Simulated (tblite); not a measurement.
# Si3O3F6: geometry relaxation (part 1 of 2)

The run: geometry relaxation of Si3O3F6, SMILES F[Si]1(F)O[Si](F)(F)O[Si](F)(F)O1. Method and program: GFN2-xTB geometry optimisation, gas phase (tblite 0.8.0).

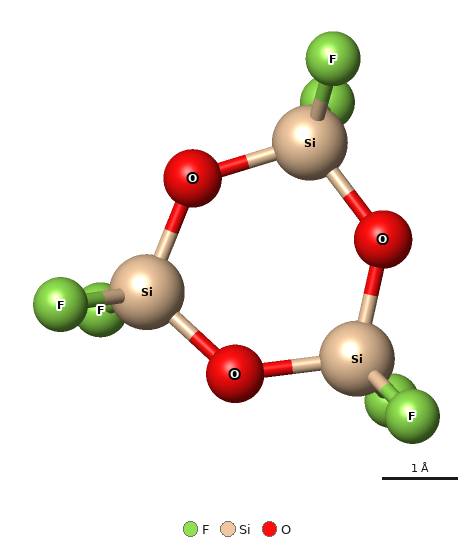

The input geometry (ball-and-stick view, seen on its broad side). Bond lengths as drawn: F–Si 1.57 to 1.62 Å and O–Si 1.64 to 1.65 Å.

## Key numbers

```json
{"quantity": "outcome", "value": "converged"}
{"quantity": "total energy", "value": "−1264.9359 eV"}
{"quantity": "hardware", "value": "1 CPU thread, shared host"}
{"quantity": "wall time", "value": "1.6 s"}
{"quantity": "peak memory", "value": "0.18 GiB"}
```

## Input
```
{"job": {"kind": "relax", "xc": "GFN2-xTB", "basis": "xTB"}, "charge": 0, "multiplicity": 1}
F      1.661289    -2.038318     0.891116
Si     1.205111    -1.139252    -0.378394
F      2.050590    -1.574844    -1.659844
O     -0.391600    -1.369399    -0.646436
Si    -1.655507    -0.411497    -0.193174
F     -2.745387    -0.360270    -1.354055
F     -2.298347    -1.009828     1.138908
O     -1.102825     1.099803     0.115520
Si     0.430548     1.601077     0.454383
F      0.577752     1.774627     2.025701
F      0.725694     2.960792    -0.276261
O      1.496442     0.450068    -0.057327
```

The first line tells a small driver script what to run in tblite; the rest is the geometry in Å.

Run as:
```bash
OMP_NUM_THREADS=1 python <driver script> task.json out
```

## The program's output
```
step      E/eV     max force
  0   -1264.67450    1.454
  1   -1264.78954    0.731
  2   -1264.88183    0.563
  3   -1264.88935    0.238
  4   -1264.89318    0.159
  5   -1264.89682    0.178
  6   -1264.89975    0.161
  7   -1264.90141    0.108
  8   -1264.90309    0.117
  9   -1264.90544    0.169
 10   -1264.90812    0.159
 11   -1264.90988    0.093
 12   -1264.91055    0.056
 13   -1264.91088    0.057
 14   -1264.91139    0.078
 15   -1264.91221    0.103
 16   -1264.91324    0.111
 17   -1264.91425    0.098
 18   -1264.91538    0.100
 19   -1264.91726    0.148
 20   -1264.92065    0.225
 21   -1264.92524    0.268
 22   -1264.92963    0.200
 23   -1264.93223    0.109
 24   -1264.93318    0.122
 25   -1264.93411    0.113
 26   -1264.93489    0.127
 27   -1264.93553    0.046
 28   -1264.93571    0.020
 29   -1264.93574    0.020
 30   -1264.93578    0.014
 31   -1264.93581    0.010
 32   -1264.93583    0.009
 33   -1264.93584    0.009
 34   -1264.93585    0.008
 35   -1264.93588    0.010
 36   -1264.93589    0.007
```

## Trajectory as extended XYZ (Å, eV, eV/Å), 37 frames, from step=0 to step=36
```
12
Properties=species:S:1:pos:R:3:forces:R:3 step=0 energy=-1264.67450
F     1.6613   -2.0383    0.8911   -0.3810   0.7910  -1.1190
Si    1.2051   -1.1393   -0.3784   -0.0080   0.1740   0.5130
F     2.0506   -1.5748   -1.6598   -0.5330   0.2780   0.7140
O    -0.3916   -1.3694   -0.6464    0.0120   0.8130   0.4600
Si   -1.6555   -0.4115   -0.1932    0.7070   0.0900  -0.0410
F    -2.7454   -0.3603   -1.3541    0.6330  -0.0230   0.5930
F    -2.2983   -1.0098    1.1389    0.2300   0.2520  -0.6210
O    -1.1028    1.0998    0.1155    0.7160  -0.5410   0.0310
Si    0.4305    1.6011    0.4544   -0.2800  -1.4040  -0.2530
F     0.5778    1.7746    2.0257   -0.0380   0.0060  -0.4570
F     0.7257    2.9608   -0.2763   -0.0410  -0.1260   0.0180
O     1.4964    0.4501   -0.0573   -1.0170  -0.3100   0.1620
12
Properties=species:S:1:pos:R:3:forces:R:3 step=1 energy=-1264.78954
F     1.6558   -2.0270    0.8751   -0.1900   0.4140  -0.5720
Si    1.2050   -1.1368   -0.3711   -0.2950   0.3560   0.1080
F     2.0430   -1.5709   -1.6496   -0.4110   0.2250   0.5230
O    -0.3914   -1.3578   -0.6399    0.1970   0.5220   0.3250
Si   -1.6454   -0.4102   -0.1938    0.5260   0.1050   0.0070
F    -2.7363   -0.3606   -1.3456    0.4960  -0.0030   0.4240
F    -2.2951   -1.0062    1.1300    0.1640   0.1850  -0.4450
O    -1.0926    1.0921    0.1160    0.3760  -0.4120   0.0000
Si    0.4266    1.5810    0.4508   -0.1200  -0.4410  -0.2480
F     0.5772    1.7747    2.0192   -0.0330  -0.0230  -0.4070
F     0.7251    2.9590   -0.2760   -0.1250  -0.5460   0.2070
O     1.4819    0.4456   -0.0550   -0.5860  -0.3810   0.0770
12
Properties=species:S:1:pos:R:3:forces:R:3 step=2 energy=-1264.88183
F     1.6468   -2.0077    0.8483    0.1070  -0.1920   0.2990
Si    1.1949   -1.1235   -0.3640   -0.4050   0.2320  -0.3140
F     2.0254   -1.5614   -1.6271   -0.1060   0.0840   0.0060
O    -0.3846   -1.3346   -0.6257    0.1480  -0.1300  -0.0470
Si   -1.6228   -0.4060   -0.1938    0.0850   0.0110   0.0910
F    -2.7152   -0.3609   -1.3272    0.1820   0.0300   0.0310
F    -2.2879   -0.9983    1.1107    0.0110   0.0210  -0.0500
O    -1.0750    1.0744    0.1162   -0.1650   0.0820  -0.0200
Si    0.4206    1.5567    0.4406    0.0700   0.2590   0.1260
F     0.5759    1.7740    2.0023   -0.0140  -0.0450  -0.2220
F     0.7206    2.9395   -0.2688   -0.0870  -0.4180   0.0750
O     1.4552    0.4306   -0.0513    0.1740   0.0660   0.0260
12
Properties=species:S:1:pos:R:3:forces:R:3 step=3 energy=-1264.88935
F     1.6479   -2.0094    0.8511    0.0060  -0.0020   0.0440
Si    1.1896   -1.1204   -0.3675   -0.1140   0.0500   0.0140
F     2.0235   -1.5600   -1.6264   -0.0840   0.0740  -0.0370
O    -0.3828   -1.3356   -0.6260   -0.0500  -0.1250  -0.0670
Si   -1.6210   -0.4059   -0.1926    0.1030   0.0200   0.0600
F    -2.7122   -0.3605   -1.3262    0.1610   0.0260   0.0050
F    -2.2876   -0.9978    1.1095   -0.0050  -0.0030  -0.0060
O    -1.0765    1.0751    0.1159   -0.0920   0.0980  -0.0030
Si    0.4212    1.5582    0.4422   -0.0070   0.0180   0.0140
F     0.5756    1.7734    1.9989    0.0000  -0.0180  -0.0420
F     0.7194    2.9342   -0.2680   -0.0490  -0.2330  -0.0150
O     1.4565    0.4314   -0.0508    0.1310   0.0960   0.0340
12
Properties=species:S:1:pos:R:3:forces:R:3 step=4 energy=-1264.89318
F     1.6479   -2.0093    0.8519   -0.0320   0.0620  -0.0350
Si    1.1856   -1.1182   -0.3678    0.0410   0.0090   0.1000
F     2.0206   -1.5577   -1.6263   -0.0870   0.0760  -0.0330
O    -0.3833   -1.3379   -0.6271   -0.0870  -0.1160  -0.0660
Si   -1.6176   -0.4053   -0.1910    0.0560   0.0290   0.0440
F    -2.7072   -0.3598   -1.3253    0.1370   0.0260  -0.0200
F    -2.2874   -0.9974    1.1084   -0.0080  -0.0150   0.0230
O    -1.0783    1.0769    0.1158   -0.0470   0.0920   0.0080
Si    0.4210    1.5578    0.4428   -0.0600  -0.1410  -0.0010
F     0.5755    1.7728    1.9965    0.0060  -0.0060   0.0650
F     0.7180    2.9275   -0.2681   -0.0120  -0.0460  -0.1050
O     1.4588    0.4335   -0.0497    0.0930   0.0310   0.0200
12
Properties=species:S:1:pos:R:3:forces:R:3 step=5 energy=-1264.89682
F     1.6475   -2.0082    0.8524   -0.0560   0.0980  -0.0750
Si    1.1819   -1.1153   -0.3669    0.1180  -0.0420   0.1260
F     2.0158   -1.5538   -1.6266   -0.0810   0.0740  -0.0370
O    -0.3850   -1.3424   -0.6294   -0.0710  -0.0570  -0.0280
Si   -1.6132   -0.4041   -0.1884    0.0170   0.0020   0.0220
F    -2.6994   -0.3586   -1.3247    0.0950   0.0280  -0.0540
F    -2.2872   -0.9974    1.1077   -0.0040  -0.0180   0.0450
O    -1.0810    1.0805    0.1159   -0.0210   0.0520   0.0160
Si    0.4195    1.5547    0.4436   -0.0460  -0.1680  -0.0060
F     0.5755    1.7721    1.9953    0.0060  -0.0040   0.1260
F     0.7163    2.9198   -0.2703    0.0090   0.0590  -0.1520
O     1.4629    0.4356   -0.0484    0.0340  -0.0250   0.0160
12
Properties=species:S:1:pos:R:3:forces:R:3 step=6 energy=-1264.89975
F     1.6464   -2.0060    0.8525   -0.0490   0.0780  -0.0430
Si    1.1796   -1.1128   -0.3649    0.0960  -0.0570   0.0730
F     2.0096   -1.5486   -1.6276   -0.0640   0.0650  -0.0490
O    -0.3870   -1.3475   -0.6318   -0.0070   0.0180   0.0270
Si   -1.6088   -0.4031   -0.1855   -0.0230  -0.0260   0.0010
F    -2.6902   -0.3569   -1.3253    0.0560   0.0300  -0.0800
F    -2.2871   -0.9975    1.1078    0.0070  -0.0130   0.0530
O    -1.0844    1.0846    0.1162    0.0090  -0.0050   0.0250
Si    0.4179    1.5502    0.4445   -0.0080  -0.0830   0.0050
F     0.5755    1.7712    1.9959    0.0000  -0.0140   0.1130
F     0.7147    2.9126   -0.2749    0.0110   0.0680  -0.1450
O     1.4675    0.4369   -0.0468   -0.0280  -0.0600   0.0200
12
Properties=species:S:1:pos:R:3:forces:R:3 step=7 energy=-1264.90141
F     1.6452   -2.0038    0.8525   -0.0230   0.0290   0.0200
Si    1.1791   -1.1121   -0.3631    0.0380  -0.0370   0.0010
F     2.0049   -1.5444   -1.6292   -0.0450   0.0530  -0.0640
O    -0.3879   -1.3502   -0.6327    0.0310   0.0570   0.0600
Si   -1.6067   -0.4031   -0.1838   -0.0370  -0.0300  -0.0050
F    -2.6838   -0.3553   -1.3271    0.0350   0.0290  -0.0870
F    -2.2869   -0.9979    1.1088    0.0150  -0.0060   0.0440
O    -1.0864    1.0868    0.1168    0.0290  -0.0480   0.0310
Si    0.4171    1.5472    0.4453    0.0210   0.0170   0.0180
F     0.5755    1.7703    1.9978   -0.0060  -0.0230   0.0570
F     0.7138    2.9088   -0.2798    0.0020   0.0150  -0.1070
O     1.4699    0.4367   -0.0454   -0.0590  -0.0540   0.0310
12
Properties=species:S:1:pos:R:3:forces:R:3 step=8 energy=-1264.90309
F     1.6437   -2.0014    0.8532    0.0070  -0.0260   0.0810
Si    1.1792   -1.1121   -0.3617   -0.0240  -0.0060  -0.0620
F     1.9998   -1.5395   -1.6321   -0.0230   0.0370  -0.0780
O    -0.3881   -1.3516   -0.6323    0.0500   0.0700   0.0790
Si   -1.6055   -0.4037   -0.1822   -0.0460  -0.0180  -0.0060
F    -2.6772   -0.3532   -1.3306    0.0240   0.0240  -0.0800
F    -2.2864   -0.9983    1.1106    0.0220   0.0010   0.0250
O    -1.0877    1.0879    0.1180    0.0470  -0.0790   0.0390
Si    0.4169    1.5451    0.4465    0.0340   0.1010   0.0270
F     0.5754    1.7690    2.0007   -0.0110  -0.0290  -0.0110
F     0.7129    2.9053   -0.2864   -0.0100  -0.0500  -0.0580
O     1.4710    0.4356   -0.0435   -0.0700  -0.0270   0.0440
12
Properties=species:S:1:pos:R:3:forces:R:3 step=9 energy=-1264.90544
F     1.6415   -1.9984    0.8555    0.0390  -0.0770   0.1230
Si    1.1796   -1.1126   -0.3604   -0.0750   0.0260  -0.1060
F     1.9920   -1.5319   -1.6380    0.0010   0.0180  -0.0830
O    -0.3878   -1.3523   -0.6302    0.0480   0.0600   0.0850
Si   -1.6049   -0.4047   -0.1802   -0.0450   0.0060  -0.0060
F    -2.6675   -0.3498   -1.3373    0.0140   0.0160  -0.0590
F    -2.2852   -0.9989    1.1138    0.0230   0.0100  -0.0040
O    -1.0884    1.0878    0.1206    0.0580  -0.0970   0.0490
Si    0.4169    1.5437    0.4485    0.0350   0.1630   0.0280
F     0.5749    1.7666    2.0047   -0.0140  -0.0250  -0.0830
F     0.7116    2.8999   -0.2972   -0.0200  -0.1130   0.0020
O     1.4710    0.4336   -0.0398   -0.0630   0.0130   0.0550
12
Properties=species:S:1:pos:R:3:forces:R:3 step=10 energy=-1264.90812
F     1.6392   -1.9953    0.8598    0.0570  -0.0960   0.1070
Si    1.1798   -1.1133   -0.3596   -0.0840   0.0410  -0.1000
F     1.9823   -1.5218   -1.6471    0.0150   0.0020  -0.0650
O    -0.3872   -1.3520   -0.6259    0.0240   0.0240   0.0740
Si   -1.6051   -0.4058   -0.1779   -0.0350   0.0280  -0.0100
F    -2.6549   -0.3452   -1.3469    0.0040   0.0070  -0.0280
F    -2.2834   -0.9996    1.1179    0.0130   0.0150  -0.0330
O    -1.0879    1.0859    0.1249    0.0500  -0.0840   0.0590
Si    0.4173    1.5436    0.4514    0.0210   0.1570   0.0140
F     0.5742    1.7633    2.0090   -0.0110  -0.0050  -0.1210
F     0.7098    2.8920   -0.3114   -0.0220  -0.1310   0.0470
O     1.4697    0.4313   -0.0341   -0.0320   0.0420   0.0560
12
Properties=species:S:1:pos:R:3:forces:R:3 step=11 energy=-1264.90988
F     1.6382   -1.9940    0.8638    0.0500  -0.0680   0.0370
Si    1.1797   -1.1136   -0.3598   -0.0450   0.0310  -0.0430
F     1.9753   -1.5144   -1.6547    0.0120  -0.0010  -0.0310
O    -0.3868   -1.3513   -0.6214   -0.0030  -0.0160   0.0510
Si   -1.6060   -0.4062   -0.1766   -0.0160   0.0280  -0.0130
F    -2.6458   -0.3418   -1.3546   -0.0060   0.0020  -0.0100
F    -2.2819   -0.9999    1.1203   -0.0050   0.0120  -0.0430
O    -1.0863    1.0831    0.1293    0.0200  -0.0430   0.0610
Si    0.4177    1.5449    0.4535    0.0040   0.0760  -0.0020
F     0.5735    1.7609    2.0106   -0.0040   0.0220  -0.0900
F     0.7083    2.8851   -0.3215   -0.0120  -0.0770   0.0410
O     1.4678    0.4300   -0.0290    0.0060   0.0340   0.0430
12
Properties=species:S:1:pos:R:3:forces:R:3 step=12 energy=-1264.91055
F     1.6386   -1.9944    0.8652    0.0340  -0.0320  -0.0220
Si    1.1794   -1.1134   -0.3601   -0.0040   0.0100   0.0050
F     1.9732   -1.5119   -1.6578    0.0000   0.0050  -0.0060
O    -0.3868   -1.3511   -0.6188   -0.0120  -0.0310   0.0350
Si   -1.6066   -0.4058   -0.1765   -0.0030   0.0120  -0.0140
F    -2.6430   -0.3406   -1.3573   -0.0110   0.0020  -0.0100
F    -2.2815   -0.9998    1.1204   -0.0210   0.0060  -0.0340
O    -1.0852    1.0812    0.1320   -0.0060  -0.0100   0.0550
Si    0.4177    1.5461    0.4540   -0.0040  -0.0020  -0.0110
F     0.5733    1.7606    2.0098    0.0020   0.0400  -0.0350
F     0.7077    2.8821   -0.3243    0.0000  -0.0090   0.0090
O     1.4670    0.4301   -0.0265    0.0240   0.0090   0.0270
12
Properties=species:S:1:pos:R:3:forces:R:3 step=13 energy=-1264.91088
F     1.6395   -1.9954    0.8652    0.0240  -0.0110  -0.0510
Si    1.1792   -1.1132   -0.3603    0.0180  -0.0060   0.0260
F     1.9728   -1.5113   -1.6587   -0.0100   0.0110   0.0090
O    -0.3871   -1.3516   -0.6172   -0.0100  -0.0300   0.0270
Si   -1.6069   -0.4054   -0.1768    0.0010  -0.0020  -0.0150
F    -2.6427   -0.3403   -1.3582   -0.0100   0.0040  -0.0110
F    -2.2818   -0.9996    1.1195   -0.0300   0.0010  -0.0250
O    -1.0848    1.0803    0.1339   -0.0190   0.0050   0.0460
Si    0.4177    1.5465    0.4539   -0.0030  -0.0360  -0.0130
F     0.5732    1.7615    2.0087    0.0060   0.0480   0.0030
F     0.7076    2.8811   -0.3247    0.0060   0.0260  -0.0120
O     1.4672    0.4303   -0.0252    0.0270  -0.0110   0.0160
12
Properties=species:S:1:pos:R:3:forces:R:3 step=14 energy=-1264.91139
F     1.6414   -1.9971    0.8642    0.0150   0.0090  -0.0760
Si    1.1790   -1.1128   -0.3601    0.0380  -0.0250   0.0430
F     1.9718   -1.5100   -1.6599   -0.0210   0.0180   0.0230
O    -0.3875   -1.3529   -0.6142   -0.0020  -0.0200   0.0180
Si   -1.6073   -0.4049   -0.1776    0.0030  -0.0190  -0.0120
F    -2.6422   -0.3397   -1.3598   -0.0050   0.0070  -0.0110
F    -2.2830   -0.9993    1.1178   -0.0430  -0.0060  -0.0120
O    -1.0848    1.0791    0.1378   -0.0300   0.0190   0.0270
Si    0.4176    1.5467    0.4535    0.0000  -0.0620  -0.0110
F     0.5733    1.7637    2.0069    0.0120   0.0560   0.0440
F     0.7074    2.8798   -0.3256    0.0100   0.0570  -0.0350
O     1.4680    0.4304   -0.0229    0.0230  -0.0330   0.0020
12
Properties=species:S:1:pos:R:3:forces:R:3 step=15 energy=-1264.91221
F     1.6451   -2.0000    0.8618    0.0110   0.0190  -0.0880
Si    1.1790   -1.1125   -0.3593    0.0490  -0.0420   0.0510
F     1.9690   -1.5066   -1.6623   -0.0290   0.0230   0.0340
O    -0.3880   -1.3557   -0.6085    0.0090   0.0000   0.0030
Si   -1.6080   -0.4045   -0.1790    0.0050  -0.0360  -0.0010
F    -2.6405   -0.3381   -1.3635    0.0070   0.0110  -0.0070
F    -2.2857   -0.9989    1.1148   -0.0620  -0.0170   0.0020
O    -1.0854    1.0771    0.1453   -0.0330   0.0270  -0.0050
Si    0.4177    1.5463    0.4530    0.0060  -0.0690  -0.0010
F     0.5736    1.7684    2.0048    0.0190   0.0630   0.0790
F     0.7071    2.8776   -0.3285    0.0100   0.0720  -0.0520
O     1.4699    0.4298   -0.0185    0.0070  -0.0500  -0.0150
12
Properties=species:S:1:pos:R:3:forces:R:3 step=16 energy=-1264.91324
F     1.6505   -2.0039    0.8578    0.0200   0.0080  -0.0720
Si    1.1793   -1.1125   -0.3576    0.0410  -0.0470   0.0400
F     1.9636   -1.5006   -1.6660   -0.0270   0.0210   0.0320
O    -0.3884   -1.3597   -0.6000    0.0180   0.0240  -0.0150
Si   -1.6088   -0.4045   -0.1806    0.0040  -0.0410   0.0190
F    -2.6365   -0.3353   -1.3695    0.0250   0.0130   0.0030
F    -2.2905   -0.9987    1.1108   -0.0810  -0.0270   0.0090
O    -1.0869    1.0747    0.1561   -0.0180   0.0240  -0.0440
Si    0.4180    1.5453    0.4526    0.0090  -0.0450   0.0180
F     0.5743    1.7758    2.0030    0.0260   0.0660   0.0850
F     0.7065    2.8742   -0.3344    0.0040   0.0520  -0.0490
O     1.4727    0.4283   -0.0120   -0.0200  -0.0480  -0.0270
12
Properties=species:S:1:pos:R:3:forces:R:3 step=17 energy=-1264.91425
F     1.6564   -2.0080    0.8531    0.0380  -0.0240  -0.0310
Si    1.1798   -1.1130   -0.3555    0.0160  -0.0330   0.0130
F     1.9570   -1.4933   -1.6699   -0.0140   0.0120   0.0140
O    -0.3885   -1.3635   -0.5914    0.0180   0.0400  -0.0270
Si   -1.6094   -0.4051   -0.1815   -0.0010  -0.0290   0.0420
F    -2.6309   -0.3319   -1.3761    0.0400   0.0120   0.0160
F    -2.2968   -0.9991    1.1071   -0.0920  -0.0330   0.0060
O    -1.0885    1.0725    0.1666    0.0110   0.0090  -0.0740
Si    0.4185    1.5440    0.4528    0.0060   0.0040   0.0370
F     0.5755    1.7843    2.0025    0.0290   0.0610   0.0560
F     0.7056    2.8702   -0.3421   -0.0070   0.0040  -0.0260
O     1.4752    0.4259   -0.0054   -0.0460  -0.0240  -0.0270
12
Properties=species:S:1:pos:R:3:forces:R:3 step=18 energy=-1264.91538
F     1.6635   -2.0128    0.8477    0.0590  -0.0620   0.0190
Si    1.1805   -1.1141   -0.3530   -0.0160  -0.0100  -0.0190
F     1.9496   -1.4852   -1.6741    0.0070  -0.0010  -0.0130
O    -0.3882   -1.3667   -0.5829    0.0100   0.0450  -0.0330
Si   -1.6100   -0.4062   -0.1815   -0.0070  -0.0060   0.0620
F    -2.6238   -0.3280   -1.3828    0.0510   0.0090   0.0280
F    -2.3052   -1.0001    1.1032   -0.0930  -0.0340  -0.0040
O    -1.0900    1.0702    0.1762    0.0430  -0.0090  -0.0900
Si    0.4190    1.5427    0.4539    0.0010   0.0590   0.0510
F     0.5772    1.7943    2.0029    0.0290   0.0510   0.0070
F     0.7044    2.8657   -0.3508   -0.0180  -0.0530   0.0070
O     1.4768    0.4230    0.0012   -0.0660   0.0110  -0.0140
```

Hardware used: one thread of Arm Neoverse V1. The machine was shared with other jobs.
